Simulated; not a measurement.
# Distances in 46B₂O₃–32SiO₂–11MgO–11CaO (mol %) glass

A 46B₂O₃–32SiO₂–11MgO–11CaO (mol %) glass at 2.41 g/cm³. 137 atoms were held at 3000 K as a melt, then quenched to 300 K at 300 K/ps, with Guillot and Sator's pair potential (2007) with the boron terms of Wang and co-workers (2018). After that cell and atoms were relaxed with r²SCAN. g(r) compares the number of pairs at each distance with that of a uniform spread of atoms, here smoothed by 0.07 Å. Other pairs aren't drawn.

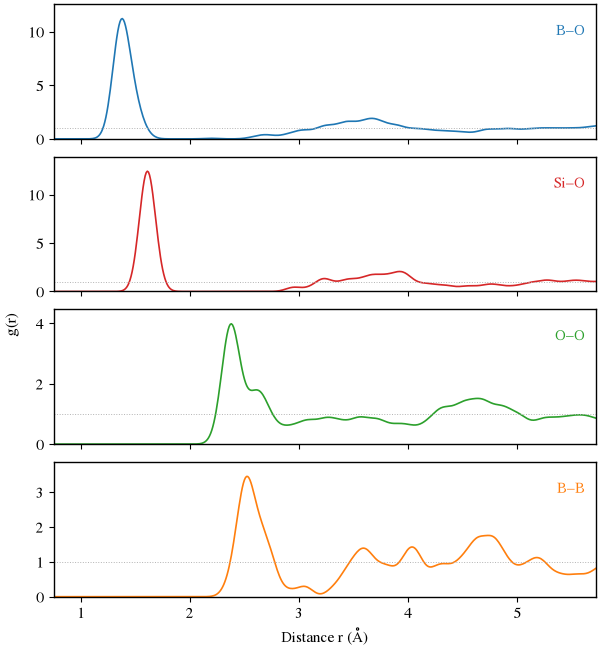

The B–O bonds average 1.41 Å, with a spread of 0.06 Å, and no B–O pair lies between 1.60 and 2.20 Å, so neighbours can be counted without a choice of cutoff: 3.29 for each B atom on average. The Si–O bonds average 1.62 Å, with a spread of 0.03 Å, and no Si–O pair lies between 1.71 and 2.94 Å, so neighbours can be counted without a choice of cutoff: every Si atom has four. The curves end at 5.7 Å, half the width of the periodic box.

Unless a measurement is named, the values are calculated.

Measured cost: 17 min on 4 threads of Intel Xeon Platinum 8488C (Sapphire Rapids), shared host (cell relaxation, r2SCAN, Ca4Mg4Si12B34O83, 137 atoms, k-mesh 1×1×1, cutoff 500 eV).
